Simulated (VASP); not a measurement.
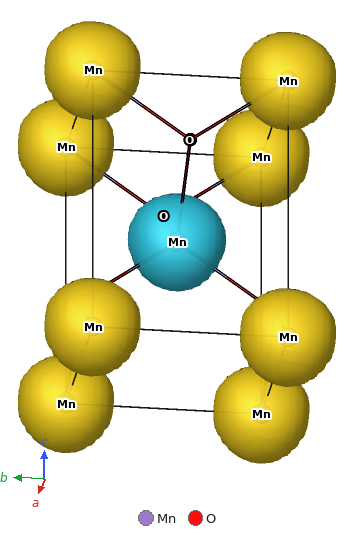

Figure. MnO. Isosurfaces of the magnetisation density (up minus down) at +0.3 (yellow) and −0.3 e/Å³ (cyan), seen at an oblique angle. Sticks mark near contacts.

Space group F-43m; a generated structure, not necessarily the stable one; built by placing these elements on a known structure type; computed pressure about −7 GPa in this cell; spin-polarised.

The calculation used VASP, VASP Kohn-Sham DFT of a periodic cell, PBE, DFT+U, VASP PAW PBE potentials, recommended.

The density is the valence pseudo-density of a PAW calculation; it isn't the true density close to the nuclei.

```xyz
4
Lattice="2.4365 2.4365 0.0000 -2.4365 2.4365 0.0000 0.0000 0.0000 4.8730" Properties=species:S:1:pos:R:3 pbc="T T T"
Mn    0.0000    0.0000    0.0000
Mn    0.0000    2.4365    2.4365
O     1.2183    1.2183    1.2183
O    -1.2183    1.2183    3.6548
```

> Describe the spin distribution.

The spin density sits on Mn: +4.4 μB and −4.4 μB in one cell of 4 atoms: antiferromagnetic in this solution, which needn't be the ground state, with some nearest magnetic neighbours parallel and some opposed. The cell of the calculation (4 atoms) carries 0.0 μB of net spin moment.

Time and hardware: the PBE+U single point behind this (4 atoms in its input) took 2 min of wall time on one MPI rank of Intel Xeon Platinum 8259CL (Skylake/Cascade Lake). The command was `mpirun -np 1 vasp_std > vasp.out`. The host was shared, so the time is rough.
